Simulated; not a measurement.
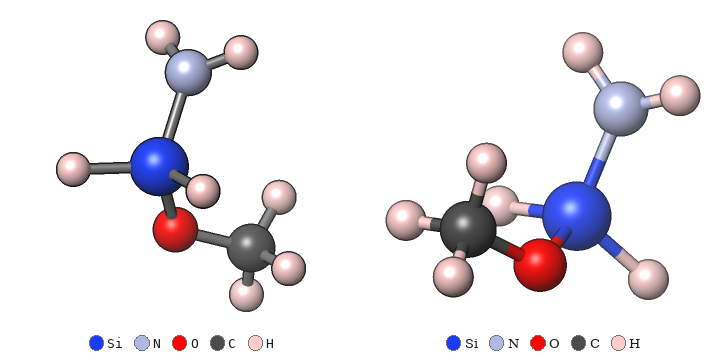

Both panels show the same species.

The computed structure is the end point of a PBE0-D4/def2-TZVP optimisation.

**Which formula does it have?**

CH₇NOSi, 11 atoms: 1 carbon, 7 hydrogen, 1 nitrogen, 1 oxygen and 1 silicon.

**Give the symmetry (Schoenflies symbol).**

C1.

**How many bonds of each kind are drawn?**

3 C–H, 2 N–H, 2 Si–H, 1 N–Si, 1 C–O, 1 O–Si. Sticks follow a distance rule.

More results for the same structure follow; atom numbers are the same in all pictures, views and colours differ.

### Geometry

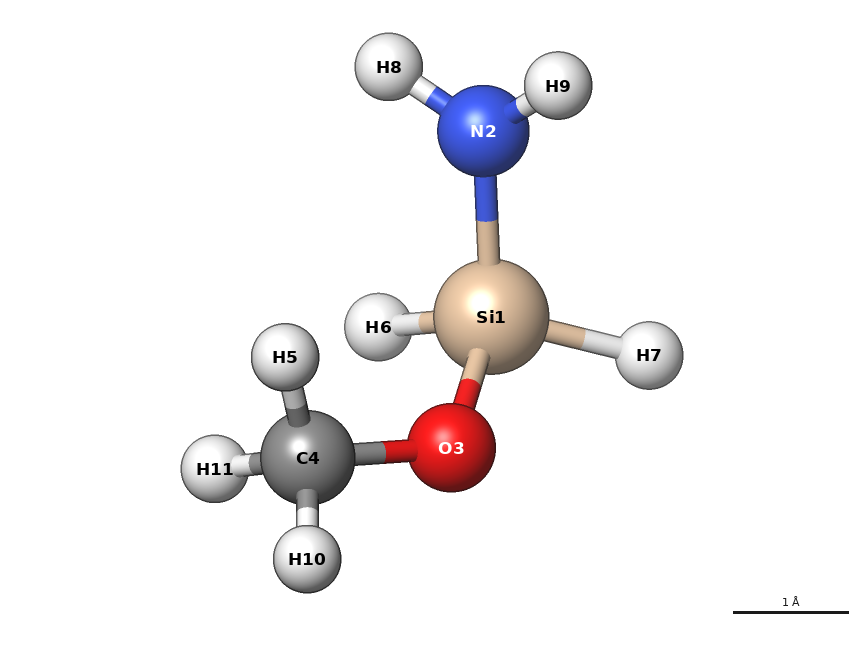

Atoms carry their numbers in the input.

**Describe the coordination of atom 1.**

Si1 has 4 neighbours (N2 at 1.71, O3 at 1.65, H6 at 1.49, H7 at 1.48 Å); the arrangement is tetrahedral.

**What is the geometry at O3?**

O3 has 2 neighbours (Si1 at 1.65, C4 at 1.41 Å); the arrangement is bent.

**Describe the coordination of atom 4.**

C4 has 4 neighbours (O3 at 1.41, H5 at 1.10, H10 at 1.09, H11 at 1.10 Å); the arrangement is tetrahedral.

**What is the dihedral angle N2–Si1–O3–C4?**

62° in size, that is gauche.

### Thermal motion

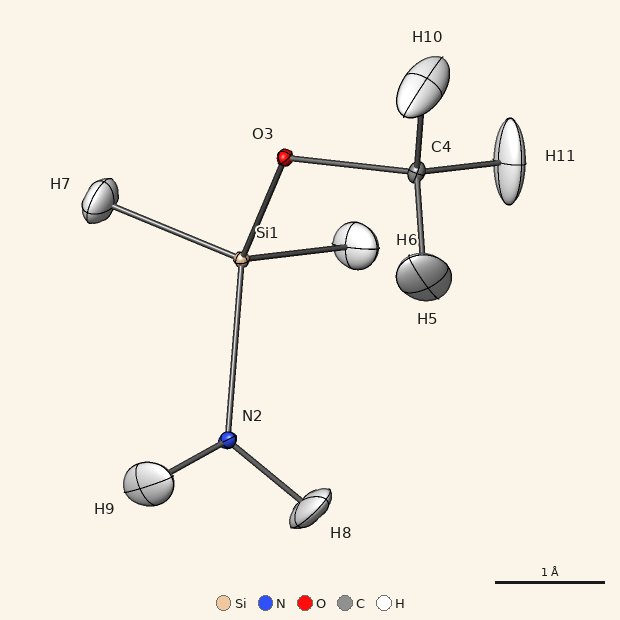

Displacement ellipsoids at the 50 % level, from the internal vibrations of the free molecule (harmonic, no overall translation or rotation; no half-axis is drawn under 0.075 Å). Vibrations computed with RKS PBE0-D4/def2-TZVP. Temperature: 0 K (zero-point motion alone).

**Which atom moves most?**

H5, with U_eq = 0.0321 Å².

**Does H8 move more along its bond or across it?**

Across it: the root-mean-square amplitude is 0.072 Å along the bond and up to 0.257 Å across, since bending and torsion are softer than stretching.

Give the displacement parameters, one line for each set of equivalent atoms.

| atom | U_eq (Å²) | rms amplitudes (Å) |
| --- | --- | --- |
| Si1 | 0.00064 | 0.020, 0.023, 0.032 |
| N2 | 0.0022 | 0.027, 0.031, 0.070 |
| O3 | 0.0020 | 0.028, 0.043, 0.057 |
| C4 | 0.0023 | 0.027, 0.042, 0.066 |
| H5 | 0.0321 | 0.083, 0.157, 0.255 |
| H6 | 0.0197 | 0.088, 0.141, 0.177 |
| H7 | 0.0180 | 0.089, 0.141, 0.162 |
| H8 | 0.0301 | 0.072, 0.138, 0.257 |
| H9 | 0.0282 | 0.071, 0.136, 0.247 |
| H10 | 0.0320 | 0.088, 0.125, 0.270 |
| H11 | 0.0311 | 0.078, 0.138, 0.261 |

### Charges

The questions are on Mulliken charges. Method: RKS PBE0-D4/def2-TZVP.

Give the Mulliken charges atom by atom.

```
atom  value (e)
 Si1       0.44
  N2      −0.64
  O3      −0.34
  C4      −0.20
  H5       0.11
  H6      −0.06
  H7      −0.04
  H8       0.24
  H9       0.24
 H10       0.13
 H11       0.11
```

### Electronic properties

Level of theory: RKS B3LYP-D4/6-31G.

**Estimate the dispersion correction.**

−29.0 kJ/mol.

### Dipole moment

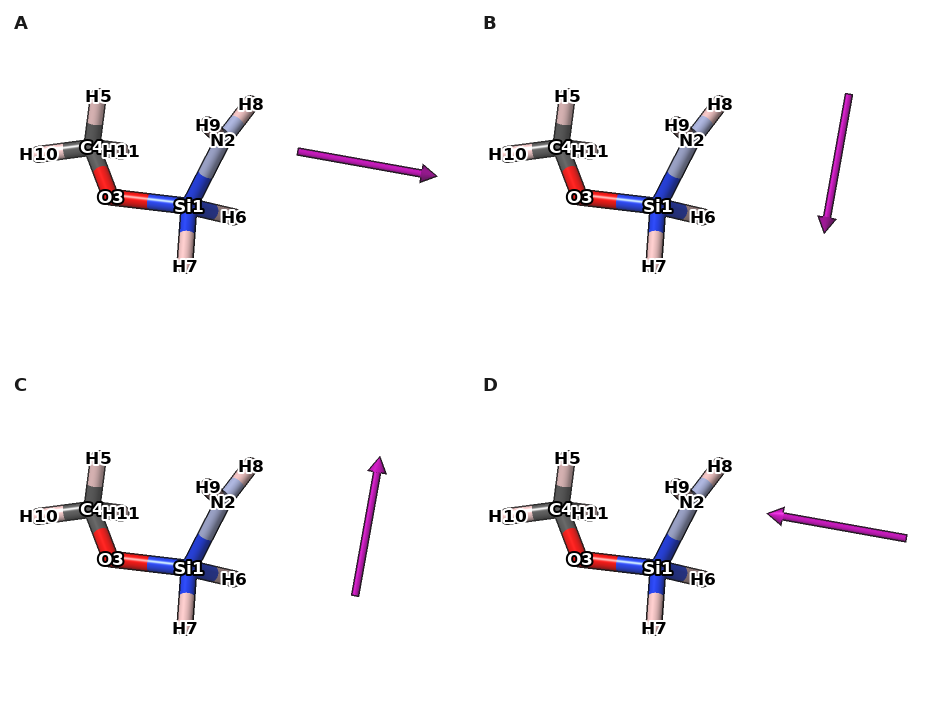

The same molecule four times, each with an arrow. Level of theory: RKS PBE0-D4/def2-TZVP.

**Which arrow points along the dipole moment, from the negative to the positive end?**

C. The dipole moment is 2.09 D; it points from the side of H7 to the side of H8 (the outermost atoms at the two ends).

Mulliken values depend strongly on the basis set and can even reverse the polarity of a bond.

Wall time of the runs with 11 atoms in the input: B3LYP-D4/6-31G, 0.55 s; PBE0-D4/def2-TZVP, 36 s; PBE0-D4/def2-TZVP vibrational analysis, 77 s. They ran on 4 threads of Arm Neoverse V2. Launch command: `dft run in.yaml --threads 4 --pin off --events-out ev --progress --plain --max-ram 9574MiB`. The times give a sense of scale, and aren't a controlled comparison. The hosts were shared, so the times are rough. The program was a development build.
